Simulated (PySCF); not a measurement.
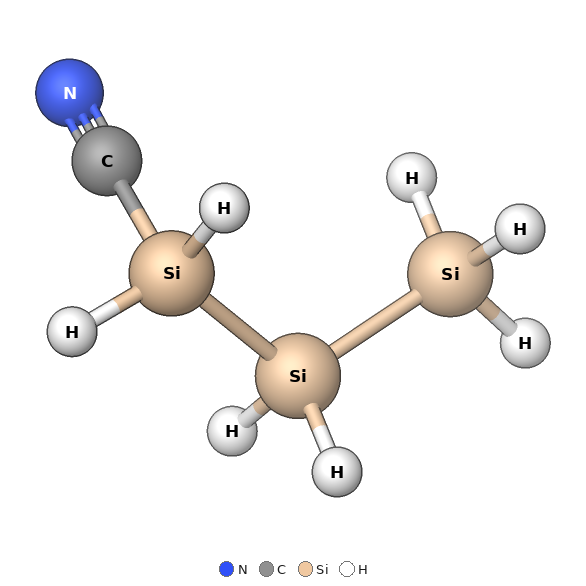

Geometry: an end point of a reaction path computed with GFN2-xTB. Method: PBE0/pcSseg-1, gas phase (PySCF 2.14.0).

Predict the main results.

The species is CH₇NSi₃ (`N#C[SiH2][SiH2][SiH3]`).
- dipole moment: 3.86 D
- HOMO energy (Kohn–Sham orbital): −8.89 eV
- LUMO energy (Kohn–Sham orbital): −1.04 eV
- HOMO–LUMO gap: 7.84 eV

Cost: the PBE0/pcSseg-1 NMR shielding run behind this (12 atoms in its input) needed 7.6 s of wall time on one thread of Intel Xeon 6975P-C, with a peak memory of 0.73 GiB. The host was shared with other jobs.
